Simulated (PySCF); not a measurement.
## C₆H₁₅Ga: NMR shielding calculation

The run: NMR shielding calculation of C₆H₁₅Ga (triethylgallium). Method and program: GIAO PBE0/pcSseg-1 NMR shielding, non-relativistic, gas phase (PySCF 2.14.0).

The geometry comes from this level: PBE0-D3(BJ)/ma-def2-SVP. Figures and captions count atoms from 1; the log counts them from 0 in places.

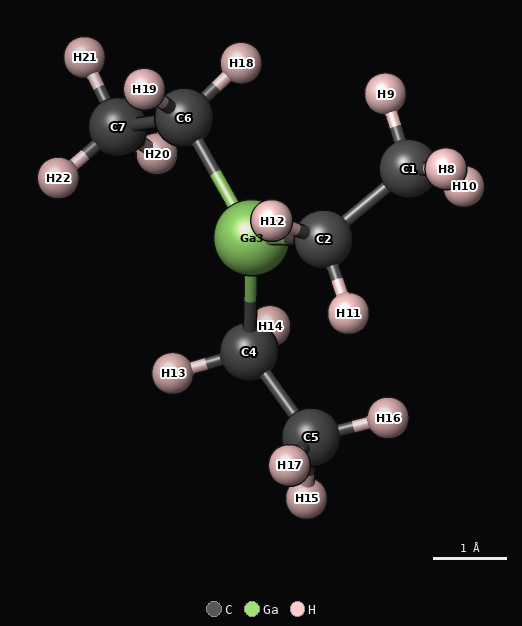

Figure 1. The input geometry (ball-and-stick view, seen at a tilt; atoms are numbered from 1 in the order of the input). Sticks mark near contacts. Bond lengths as drawn: C–C 1.53 Å, C–Ga 1.99 Å and C–H 1.10 to 1.11 Å.

**The input**
```
{"job": {"kind": "nmr", "xc": "PBE0", "basis": "pcSseg-1", "pop": false}, "charge": 0, "multiplicity": 1}
C     -1.177024     2.600027     0.451505
C     -0.930071     1.681822    -0.747523
Ga     0.149171     0.075434    -0.294726
C     -0.611854    -1.754833    -0.401171
C     -2.092746    -1.843846    -0.754343
C      2.019630     0.313367     0.329721
C      2.846351    -0.964022     0.441778
H     -1.744807     3.504668     0.173938
H     -0.234203     2.943710     0.908050
H     -1.753807     2.098829     1.246589
H     -1.887430     1.374885    -1.200385
H     -0.382114     2.236591    -1.530264
H     -0.001260    -2.315259    -1.133760
H     -0.405781    -2.252391     0.564236
H     -2.454660    -2.885314    -0.799846
H     -2.722795    -1.317881    -0.018548
H     -2.308273    -1.387076    -1.733928
H      1.958064     0.819377     1.312112
H      2.513695     1.049092    -0.329976
H      2.374824    -1.699826     1.113261
H      3.861910    -0.778381     0.831669
H      2.965844    -1.462110    -0.534268
```

The first line tells a small driver script what to run in PySCF; the rest is the geometry in Å.

Command:
```bash
OMP_NUM_THREADS=1 python <driver script> task.json out
```

**Output**
```
coarse grid: 75576 points
cycle   1  E = -2161.5887407193  dE = -3.736e-01  |g| = 1.081e+00  |ddm| = 4.026e+00
cycle   2  E = -2161.5035659594  dE =  8.517e-02  |g| = 1.293e+00  |ddm| = 1.410e+00
cycle   3  E = -2161.7319295944  dE = -2.284e-01  |g| = 7.318e-02  |ddm| = 8.543e-01
cycle   4  E = -2161.7324843507  dE = -5.548e-04  |g| = 2.318e-02  |ddm| = 6.054e-02
cycle   5  E = -2161.7325981851  dE = -1.138e-04  |g| = 5.123e-03  |ddm| = 2.329e-02
cycle   6  E = -2161.7326036662  dE = -5.481e-06  |g| = 7.802e-04  |ddm| = 4.474e-03
final grid: 161120 points
cycle   7  E = -2161.7326045248  dE = -1.441e-07  |g| = 6.863e-04  |ddm| = 3.041e-03
cycle   8  E = -2161.7326045064  dE =  1.840e-08  |g| = 7.851e-04  |ddm| = 1.483e-03
cycle   9  E = -2161.7326046520  dE = -1.456e-07  |g| = 1.342e-04  |ddm| = 7.277e-04
cycle  10  E = -2161.7326046540  dE = -2.077e-09  |g| = 1.113e-05  |ddm| = 8.124e-05
cycle  11  E = -2161.7326046541  dE = -2.183e-11  |g| = 4.743e-06  |ddm| = 1.497e-05
```

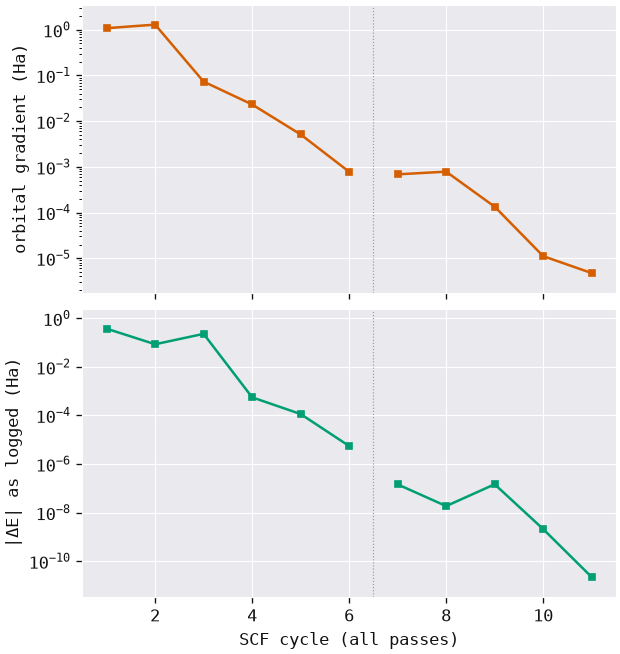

Figure 2. Convergence of the self-consistent field: orbital gradient and size of the energy change against the SCF cycle. The dotted line marks the change from a coarse to the final integration grid. The first 6 cycles use a coarse grid, the final grid takes over at cycle 7, and the field converges after 11 cycles in all.

```
converged SCF energy = -2161.7326046541

GIAO shielding tensors (ppm)
atom      isotropic    diamagn.    paramagn.     s11        s22        s33       span
  0 C      174.779     245.446     -70.668    166.226    171.930    186.180     19.954
  1 C      176.937     254.521     -77.584    159.141    176.821    194.848     35.707
  2 Ga     993.101    2640.768   -1647.668    840.459    918.983   1219.860    379.400
  3 C      173.949     255.010     -81.061    152.682    182.031    187.134     34.452
  4 C      172.788     244.702     -71.914    164.869    168.216    185.279     20.410
  5 C      173.303     255.176     -81.874    156.251    178.755    184.902     28.651
  6 C      172.746     244.696     -71.950    163.815    168.539    185.884     22.069
  7 H       29.826      27.016       2.810     24.719     26.883     37.877     13.158
  8 H       30.241      30.306      -0.065     24.836     29.894     35.993     11.156
  9 H       30.446      30.499      -0.053     25.614     29.032     36.691     11.077
 10 H       30.171      32.931      -2.760     25.219     29.621     35.673     10.454
 11 H       31.025      32.144      -1.119     26.903     28.703     37.470     10.567
 12 H       30.655      32.413      -1.758     24.943     30.665     36.356     11.413
 13 H       30.435      33.068      -2.633     24.832     30.614     35.859     11.026
 14 H       29.826      27.019       2.806     24.217     27.487     37.774     13.556
 15 H       30.152      30.370      -0.218     25.474     28.975     36.009     10.535
 16 H       30.089      29.901       0.188     25.504     28.834     35.930     10.426
 17 H       30.672      33.002      -2.330     25.235     30.579     36.201     10.966
 18 H       30.666      32.513      -1.847     25.099     30.446     36.453     11.354
 19 H       30.164      30.374      -0.209     25.174     29.693     35.625     10.451
 20 H       29.868      26.851       3.018     24.271     27.446     37.888     13.617
 21 H       30.269      29.786       0.482     25.811     28.794     36.201     10.390
```

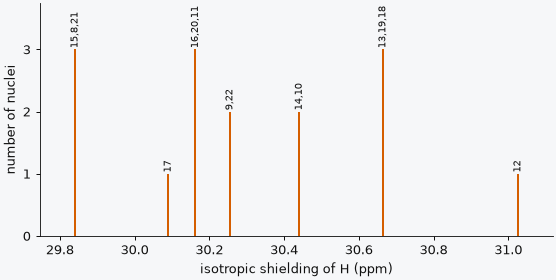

Figure 3. Isotropic shieldings of the hydrogen nuclei in this fixed geometry, labelled by atom number; shielding grows to the right, so chemical shift grows to the left. The least shielded is H15 (29.8 ppm), the most shielded H12 (31.0 ppm).

**Key numbers**

| quantity | value |
| --- | --- |
| outcome | converged |
| total energy | −2161.732605 hartree |
| HOMO | −6.89 eV |
| LUMO | −0.65 eV |
| dipole moment | 0.10 D |
| isotropic shielding, C | 172.7 to 176.9 ppm |
| isotropic shielding, Ga | 993.1 ppm |
| isotropic shielding, H | 29.8 to 31.0 ppm |
| hardware | 1 CPU thread, shared host |
| wall time | 37 s |
| peak memory | 1.2 GiB |

**Notes**

Spin–orbit coupling is left out, which matters for the heavy atoms.

Hardware used: one thread of Arm Neoverse V1. The machine was shared with other jobs.
